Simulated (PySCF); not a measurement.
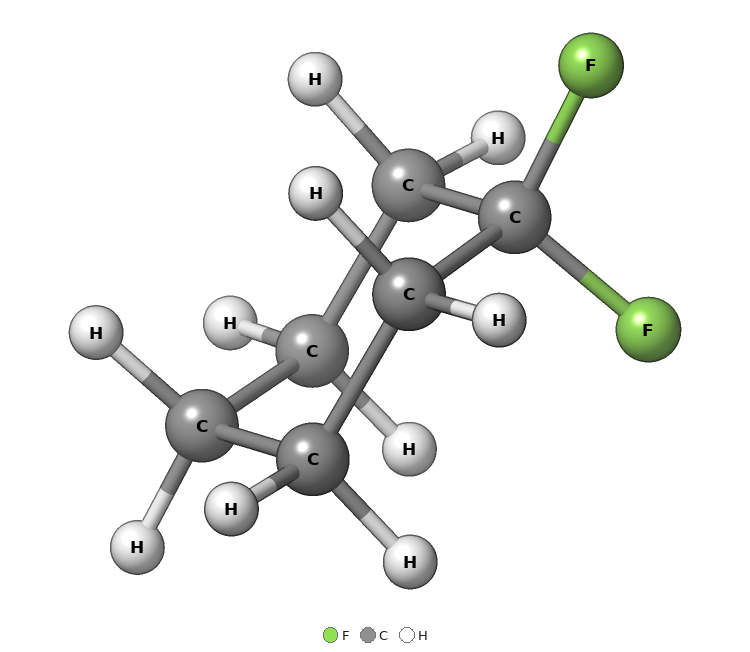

Figure made from data computed with PySCF.

A ball-and-stick model of a molecule. Every bond is drawn as one stick, whatever its order.

Give the formula.

Answer. C₆H₁₀F₂, 18 atoms: 6 carbon, 10 hydrogen and 2 fluorine.

What is its SMILES?

Answer. FC1(F)CCCCC1

Describe its rings.

Answer. Independent rings (smallest set): 1 of 6 members.

Run time: the PBE0-D3(BJ)/def2-SVP geometry optimisation behind this (18 atoms in its input) needed 94 s (wall time) on one thread (processor not recorded).
